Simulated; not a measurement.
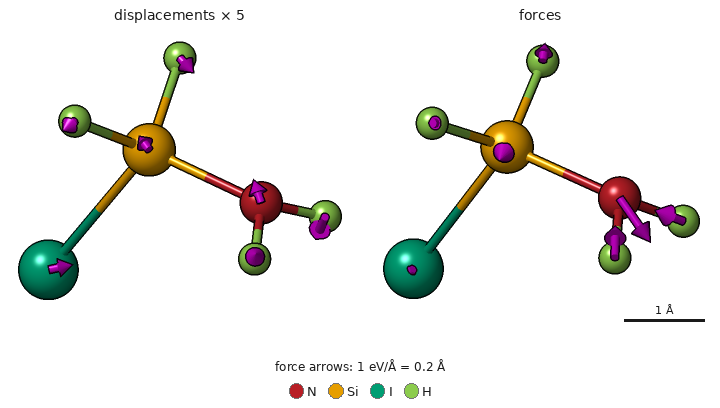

Left: SiNH4I, with purple arrows for the displacements applied to it. Right: the displaced structure with the computed forces. A ball-and-stick model, seen from a free direction.

Level of theory: RKS wB97M-V/def2-TZVPP.

> Describe the distortion and the response.

All atoms are moved at random (σ = 0.09 Å) from the PBE0-D4/def2-TZVP minimum. It costs 8.06 kcal/mol. The largest force is 3.6 eV/Å, on the N atom. The forces point partly back along the displacements (cosine −0.61). At other levels of theory the same distortion costs 7.18 kcal/mol (RKS PBE-D4/def2-TZVPP), 8.09 kcal/mol (RKS r2SCAN-D4/def2-TZVPP), 8.32 kcal/mol (RKS PBE0-D4/def2-TZVPP), 8.00 kcal/mol (RHF-CCSD(T), frozen core/def2-TZVPP). Among the bonded contacts that change: H–N 1.008 → 1.079 to 1.096 Å, H–Si 1.479 → 1.405 to 1.522 Å, I–Si 2.468 → 2.416 Å. Among the angles between lasting bonds that change: H–Si–H 113.1° → 118.0°, N–Si–H 108.6° → 104.7°.

Run times: 10 timed runs behind this (inputs of 7 atoms) took 2.7 s to 16 min of wall time each (median 7.8 s), on 2 threads (processor not recorded). The program was a development build.
